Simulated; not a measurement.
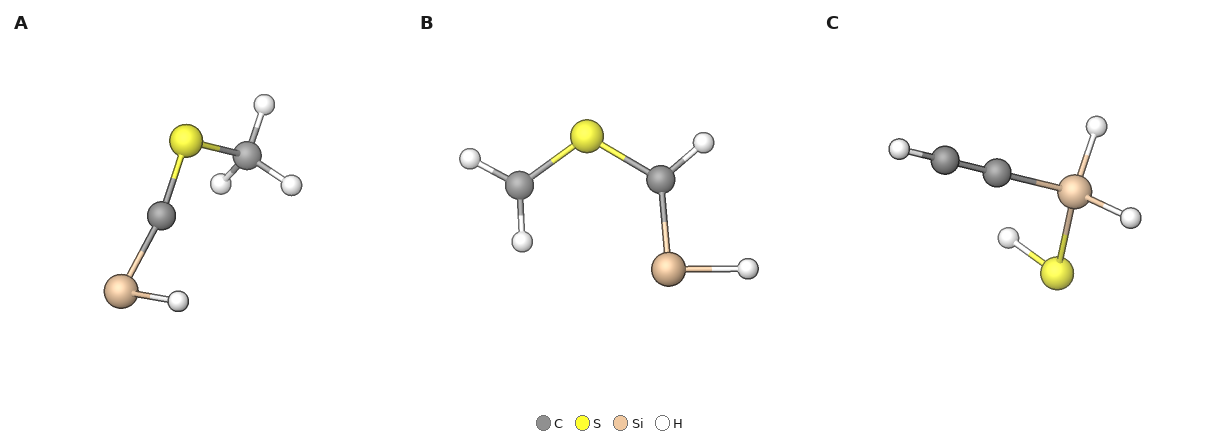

3 stationary structures of one formula. Geometries: PBE0-D4/def2-TZVP. Electronic energies: PBE0-D4/def2-TZVPP, without zero-point energy. No frequency run is at hand to confirm each as a minimum. Each is one conformer, not always the lowest.

> Which structure is the most stable?

C is lowest (C1); A lies 43.1 kcal/mol above it (C1), B lies 53.6 kcal/mol above it (C1).

Timing: 3 timed runs behind this (PBE0-D4/def2-TZVPP; inputs of 8 atoms) took 3.1 to 6.5 s of wall time each, on 2 threads of Arm Neoverse V1. The hosts were shared, so the times are rough. The program was a development build.
